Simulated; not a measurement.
# C2H10B2Si: molecular dynamics, part 2 of 2

The plan is to follow the molecule's vibrations and see whether its bonds hold. The start is relaxed first. Runs: 150 steps of 0.25 fs at constant energy, with velocities drawn for 1000 K; 150 steps of 0.5 fs under a Nosé-Hoover thermostat at 1000 K. SMILES of the start: BC(C)B[SiH3].

RKS PBE0-D4/STO-3G.

**8. Run 2**

150 steps of 0.5 fs under a Nosé-Hoover thermostat at 1000 K, from the relaxed start. H is given a mass of 10 u.

The input, input.yaml:

```yaml
crystal:
  periodic: [false, false, false]
  atoms:
    - { symbol: B, position_ang: [-1.013322, 1.144231, 0.692932] }
    - { symbol: C, position_ang: [0.151812, 0.102987, 0.720952] }
    - { symbol: C, position_ang: [0.185789, -0.814025, 1.970609] }
    - { symbol: B, position_ang: [0.026661, -0.645624, -0.654016] }
    - { symbol: Si, position_ang: [0.492442, 0.16526, -2.37801] }
    - { symbol: H, position_ang: [-1.947549, 1.021372, 1.392468] }
    - { symbol: H, position_ang: [-0.970485, 2.052896, -0.048784] }
    - { symbol: H, position_ang: [1.071862, 0.716874, 0.648779] }
    - { symbol: H, position_ang: [1.032637, -1.511969, 1.926814] }
    - { symbol: H, position_ang: [-0.736366, -1.404227, 2.038088] }
    - { symbol: H, position_ang: [0.2812, -0.225195, 2.892841] }
    - { symbol: H, position_ang: [-0.398544, -1.741211, -0.632378] }
    - { symbol: H, position_ang: [1.141939, 1.447516, -2.249907] }
    - { symbol: H, position_ang: [1.367235, -0.708092, -3.126339] }
    - { symbol: H, position_ang: [-0.706911, 0.348405, -3.164449] }
basis:
  gaussian: { orbitals: STO-3G }
hamiltonian:
  xc: pbe0
  dispersion: d4
md:
  timestep: 0.5
  n_steps: 150
  ensemble: nvt_nose_hoover
  temperature: 1000.0
  initial_velocities: maxwell_boltzmann
  seed: 956013
  nose_hoover: { tau: 50.0, chain_length: 1 }
  masses: [{ species: H, mass: 10.0 }]
scf:
  lower_state_search: "off"
```

Launch:

```bash
$ dft run input.yaml --threads 1 --pin off --max-ram 2048MiB --backend cpu --events-out ev --progress --plain --runs-dir out
```

The log of the run (excerpt; [...] marks lines left out):

```text
Warning: RAYON_NUM_THREADS=1 ignored (pool sized by the plan → 1); use --threads N
[...]
Functional definition: PBE0
[...]
563 factors; integrals over basis functions are off by at most 2.2e-5 eV
[...]
mean field -11324.94141038 eV, -416.1839205104 hartree, gradient 2.7e-6 eV, S^2 0.000000; 0 other end points of the search recorded, 0 dependent functions left out
[...]
reference -11324.94142995 eV, -416.1839212296 hartree; 23, 23 occupied and 16, 16 virtual orbitals, 563 factors
md step     0: t =     0.00 fs  T =  1000.0 K  F+E_penalty+E_count = -11325.20337270 eV  E_kin = 1.680380 eV  conserved = -11323.52299271 eV  (12 SCF iters)
[...]
md step    18: t =     9.00 fs  T =   441.5 K  F+E_penalty+E_count = -11324.25604887 eV  E_kin = 0.741905 eV  conserved = -11323.52038278 eV  (12 SCF iters)
[...]
md step    36: t =    18.00 fs  T =   423.0 K  F+E_penalty+E_count = -11324.19027742 eV  E_kin = 0.710882 eV  conserved = -11323.51966359 eV  (13 SCF iters)
[...]
md step    54: t =    27.00 fs  T =   506.3 K  F+E_penalty+E_count = -11324.26366368 eV  E_kin = 0.850700 eV  conserved = -11323.52024879 eV  (18 SCF iters)
[...]
md step    72: t =    36.00 fs  T =   651.5 K  F+E_penalty+E_count = -11324.40439838 eV  E_kin = 1.094839 eV  conserved = -11323.52094853 eV  (18 SCF iters)
md step    73: t =    36.50 fs  T =   617.1 K  F+E_penalty+E_count = -11324.33975447 eV  E_kin = 1.037020 eV  conserved = -11323.52063079 eV  (18 SCF iters)
```

**9. The output, continued: dynamics from the start**

The log, continued (excerpt; [...] marks lines left out):

```text
md step    74: t =    37.00 fs  T =   581.4 K  F+E_penalty+E_count = -11324.27322393 eV  E_kin = 0.977043 eV  conserved = -11323.52030185 eV  (18 SCF iters)
[...]
md step    93: t =    46.50 fs  T =   593.9 K  F+E_penalty+E_count = -11324.16890571 eV  E_kin = 0.997918 eV  conserved = -11323.52000520 eV  (19 SCF iters)
[...]
md step   112: t =    56.00 fs  T =   747.8 K  F+E_penalty+E_count = -11324.23424919 eV  E_kin = 1.256596 eV  conserved = -11323.52001577 eV  (19 SCF iters)
[...]
md step   131: t =    65.50 fs  T =   843.9 K  F+E_penalty+E_count = -11324.15582302 eV  E_kin = 1.417994 eV  conserved = -11323.52090848 eV  (18 SCF iters)
[...]
md step   149: t =    74.50 fs  T =   841.7 K  F+E_penalty+E_count = -11323.91379474 eV  E_kin = 1.414448 eV  conserved = -11323.51982261 eV  (19 SCF iters)
[...]
Atom 7 at     0.891964     0.821426     0.507114 Å, force    -1.393799    -1.371432     0.854398 eV/Å
Atom 8 at     0.525339    -1.917746     1.758488 Å, force    -1.172638     2.010215    -0.374776 eV/Å
Atom 9 at    -0.793723    -0.683662     2.439219 Å, force     1.255512    -1.592058     0.121600 eV/Å
Atom 10 at     0.947274    -0.466156     2.672171 Å, force    -0.102773     0.425562    -0.501449 eV/Å
Atom 11 at     0.024001    -1.834750    -0.648002 Å, force    -0.355070    -0.765298     0.326789 eV/Å
Atom 12 at     1.416989     1.394069    -2.156100 Å, force    -0.796450    -0.484263     0.044880 eV/Å
Atom 13 at     1.256107    -0.704384    -3.237531 Å, force    -0.825570     0.885335     0.993058 eV/Å
Atom 14 at    -0.679019     0.501725    -2.836252 Å, force    -2.208420     0.959040    -1.392573 eV/Å
Dipole moment:     0.075927     0.020399     0.089506 e Å
Checks for a lower state left out: stability, starts, cluster_reference, orbital_swaps, neighbouring_geometries, increment
```

It took 8.8 min on 1 thread of Arm Neoverse N1, shared host; peak memory 0.095 GiB.

**10. Frames and traces**

The trajectory, every 6 steps (energies from step 0):

```csv
time (fs),T (K),potential energy change (meV/atom),conserved energy change (meV/atom)
0.0,1000,0.0,0.00
3.0,734,30.0,0.15
6.0,415,65.9,0.23
9.0,442,63.2,0.17
12.0,580,48.2,0.10
15.0,516,56.2,0.13
18.0,423,67.5,0.22
21.0,599,48.8,0.09
24.0,608,49.6,0.13
27.0,506,62.6,0.18
30.0,564,57.9,0.18
33.0,713,43.6,0.11
36.0,652,53.3,0.14
39.0,481,74.9,0.23
42.0,546,69.8,0.16
45.0,602,66.5,0.16
48.0,613,68.4,0.21
51.0,732,58.9,0.15
54.0,762,60.0,0.18
57.0,747,66.2,0.20
60.0,768,68.6,0.20
63.0,833,66.4,0.18
66.0,826,72.8,0.15
69.0,680,94.3,0.27
72.0,782,87.8,0.17
75.0,844,86.7,0.23
```

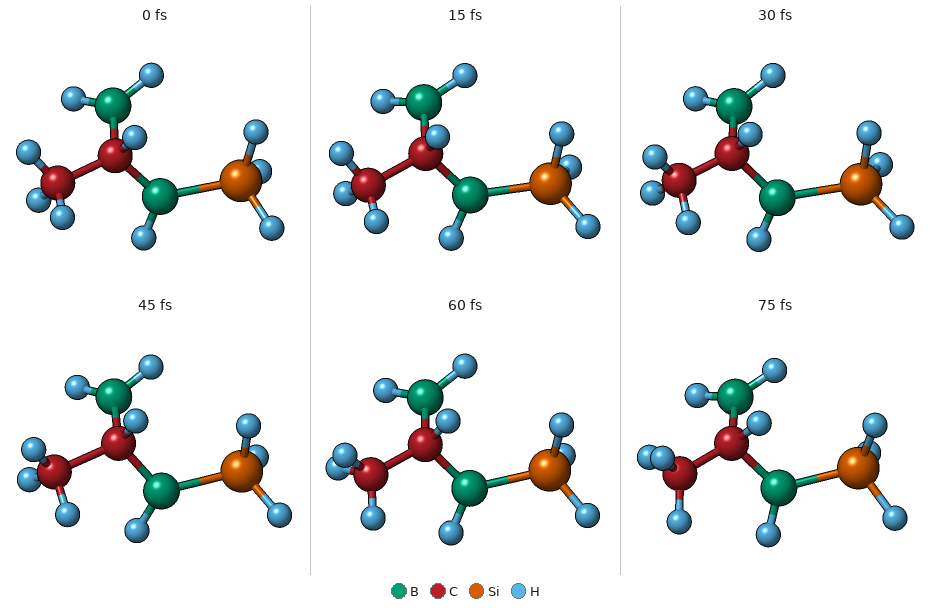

The system at six times, viewed from a chosen angle. Sticks join atoms within a bonding distance in each frame.

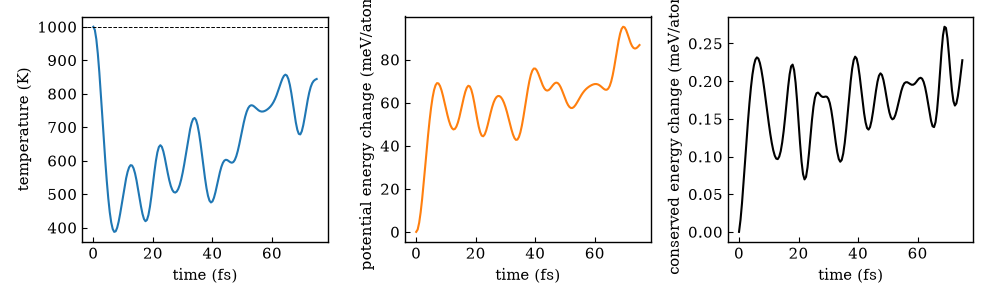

Traces against time; each panel has its own scale. The dashed line is the set temperature.

**11. Positions and forces**

Extended XYZ, with forces in eV/Å:

```xyz
15
time_fs=10.5 T=523 dE=0.8131
B    -1.031    1.219    0.711   -0.133   -1.142   -0.821
C     0.103    0.124    0.704    0.479    0.409    0.637
C     0.191   -0.804    1.943    0.958   -2.217    0.788
B    -0.014   -0.623   -0.685    0.679   -0.323    1.280
Si    0.490    0.121   -2.383    2.185   -0.409    0.670
H    -1.973    0.963    1.378    0.081    0.721   -0.044
H    -0.993    2.061   -0.135   -0.134   -0.096    0.811
H     1.044    0.691    0.786    0.280    0.468   -1.060
H     1.099   -1.620    1.836   -3.022    2.436    0.367
H    -0.802   -1.302    2.097    1.002   -0.193   -0.174
H     0.358   -0.217    2.888    0.181   -0.406   -0.895
H    -0.325   -1.738   -0.565   -0.355   -0.341   -0.243
H     1.089    1.381   -2.201    0.655    0.849    0.177
H     1.373   -0.658   -3.228   -0.137   -0.169    0.262
H    -0.613    0.416   -3.096   -2.719    0.415   -1.756
15
time_fs=21.5 T=625 dE=0.6934
B    -1.066    1.195    0.664    0.018   -0.675    0.206
C     0.102    0.157    0.746    0.208   -1.148    0.733
C     0.200   -0.867    1.974   -1.272    3.604   -1.696
B     0.013   -0.633   -0.615    0.895   -0.560   -0.282
Si    0.543    0.074   -2.374   -2.503    2.232   -0.876
H    -1.995    0.974    1.357   -0.089    0.480   -0.227
H    -1.031    2.060   -0.148   -0.083   -0.166    0.467
H     1.043    0.714    0.821    0.333    0.536   -0.901
H     0.949   -1.578    1.759    1.029   -1.570   -0.063
H    -0.780   -1.240    2.146   -1.023   -1.252    0.338
H     0.466   -0.248    2.810    0.495    0.116    1.124
H    -0.285   -1.765   -0.516   -0.298    0.028   -0.045
H     1.099    1.387   -2.134    0.440   -0.161   -0.095
H     1.371   -0.627   -3.312    0.174   -0.447    0.161
H    -0.728    0.507   -3.162    1.675   -1.017    1.156
15
time_fs=32.0 T=670 dE=0.7127
B    -1.093    1.111    0.624    0.355    0.938    0.329
C     0.130    0.150    0.790   -0.309    1.924   -3.615
C     0.144   -0.745    1.934    0.720   -5.107    3.151
B     0.119   -0.690   -0.564   -0.313    0.428   -1.253
Si    0.522    0.099   -2.391   -0.155    0.854    0.107
H    -2.030    1.036    1.319   -0.198   -0.374   -0.002
H    -1.077    2.038   -0.109    0.149   -0.405   -0.105
H     1.057    0.782    0.760   -0.587   -0.187   -0.153
H     0.836   -1.621    1.695   -0.757    1.088    0.525
H    -0.826   -1.288    2.226    1.254    1.556   -0.544
H     0.609   -0.282    2.814   -0.473    0.126    0.297
H    -0.276   -1.795   -0.475    0.133   -0.031    0.021
H     1.158    1.385   -2.078   -0.006   -0.529   -0.412
H     1.376   -0.634   -3.367   -0.599    0.311    0.947
H    -0.712    0.504   -3.134    0.786   -0.590    0.706
15
time_fs=43.0 T=582 dE=1.0003
B    -1.115    1.107    0.618    0.014   -0.072    0.416
C     0.143    0.194    0.654   -0.504   -2.501    3.152
C     0.154   -0.818    2.036    0.656    2.483   -2.591
B     0.199   -0.723   -0.632   -1.551    0.156   -0.182
Si    0.504    0.155   -2.399    3.050   -1.689    1.737
H    -2.084    1.063    1.277    0.150   -0.672    0.222
H    -1.113    1.992   -0.087    0.143    1.137   -1.116
H     1.031    0.857    0.665   -0.107    0.033   -0.003
H     0.693   -1.659    1.658    1.131   -1.119    0.291
H    -0.831   -1.239    2.291   -0.071    0.903    0.262
H     0.724   -0.317    2.863   -0.922   -0.598   -0.494
H    -0.246   -1.822   -0.433    0.648    0.506   -0.537
H     1.227    1.337   -2.059    0.129    0.572   -0.281
H     1.322   -0.615   -3.331   -0.212    0.151    0.313
H    -0.648    0.447   -3.047   -2.554    0.710   -1.188
15
time_fs=53.5 T=765 dE=0.8834
B    -1.133    1.123    0.632    0.691   -0.618   -0.772
C     0.138    0.091    0.713   -0.553    3.536   -2.306
C     0.207   -0.772    1.964   -0.675   -3.483    1.369
B     0.145   -0.729   -0.703   -0.206    1.140    2.801
Si    0.564    0.167   -2.354   -2.802    0.644   -0.121
H    -2.131    1.020    1.258    0.396   -0.220    0.192
H    -1.132    2.027   -0.157    0.284   -0.610    0.444
H     0.964    0.906    0.572   -0.890   -1.706    0.745
H     0.653   -1.787    1.660   -0.287    1.620    0.864
H    -0.825   -1.076    2.372    1.368    0.857   -0.909
H     0.753   -0.398    2.865   -0.054    0.191   -1.014
H    -0.155   -1.814   -0.446   -0.087   -0.878   -0.790
H     1.314    1.340   -2.071    0.142    0.666   -0.081
H     1.254   -0.592   -3.270    1.171   -1.191   -1.237
H    -0.768    0.442   -3.037    1.501    0.052    0.815
15
time_fs=64.5 T=857 dE=0.9976
B    -1.126    1.101    0.586   -2.270    0.771    0.461
C     0.068    0.157    0.691   -0.909   -2.845    2.793
C     0.238   -0.850    1.934   -1.606    2.586   -0.300
B     0.058   -0.653   -0.574    1.105   -1.897   -2.847
Si    0.552    0.193   -2.306   -0.293   -0.029   -0.949
H    -2.132    0.942    1.253    1.049    0.162   -0.624
H    -1.121    2.013   -0.200    0.151   -0.730    0.572
H     0.843    0.832    0.530    2.803    1.679   -0.116
H     0.598   -1.843    1.736    0.076   -0.723   -0.699
H    -0.739   -0.845    2.389   -1.106   -1.083    0.002
H     0.785   -0.475    2.771    1.599    0.988    0.444
H    -0.051   -1.861   -0.544   -0.312    1.179    0.096
H     1.414    1.404   -2.100   -1.049   -0.856   -0.275
H     1.275   -0.666   -3.294   -0.530    0.529    0.998
H    -0.779    0.453   -2.956    1.293    0.270    0.443
15
time_fs=75.0 T=844 dE=1.3012
B    -1.236    1.103    0.560    3.176   -1.883    0.428
C    -0.025    0.123    0.765    2.810    1.309   -3.938
C     0.209   -0.818    1.924   -1.450   -0.735    2.999
B     0.065   -0.684   -0.619    0.705    1.430    0.225
Si    0.531    0.218   -2.285    3.398   -1.251   -0.218
H    -2.082    0.870    1.222   -2.701    0.062    1.288
H    -1.095    1.933   -0.198   -0.339    1.000   -0.857
H     0.892    0.821    0.507   -1.394   -1.371    0.854
H     0.525   -1.918    1.758   -1.173    2.010   -0.375
H    -0.794   -0.684    2.439    1.256   -1.592    0.122
H     0.947   -0.466    2.672   -0.103    0.426   -0.501
H     0.024   -1.835   -0.648   -0.355   -0.765    0.327
H     1.417    1.394   -2.156   -0.796   -0.484    0.045
H     1.256   -0.704   -3.237   -0.826    0.885    0.993
H    -0.679    0.502   -2.836   -2.208    0.959   -1.393
```

Reading of run 2. Against a set 1000 K the second half averages 704 K, going from 547 to 844 K over that half; 72 meV/atom has gone into potential energy, and a thermostat that acts over some 50 fs has not made it up in 75 fs. The conserved energy strays from its start by at most 0.27 meV/atom, 0.4 % of the mean kinetic energy, which is good for a step of 0.5 fs. The bonds all hold.

**12. What came out**

What follows sums up all 2 parts.

| quantity | value |
| --- | --- |
| relaxation of the start | 15 moves, 0.509 eV lower |
| run 1: length | 150 steps of 0.25 fs |
| run 1: temperature, first and last step | 1000 and 442 K |
| run 1: temperature, second half | mean 479 K, from 353 to 580 K |
| run 1: potential energy, second half | +58 meV/atom from this run's first step |
| run 1: largest change of the total energy | 0.19 meV/atom |
| run 1: bonds formed or broken | 0 |
| run 2: length | 150 steps of 0.5 fs |
| run 2: temperature, first and last step | 1000 and 844 K |
| run 2: temperature, second half | mean 704 K, from 475 to 857 K |
| run 2: potential energy, second half | +72 meV/atom from this run's first step |
| run 2: largest change of the conserved energy | 0.27 meV/atom |
| run 2: bonds formed or broken | 0 |

Mean temperatures of the second halves: 479 K, 704 K. No bond formed or broke in any run. Averages from a run of 75 fs with 15 atoms are rough. The basis is very small, so the numbers are rough.
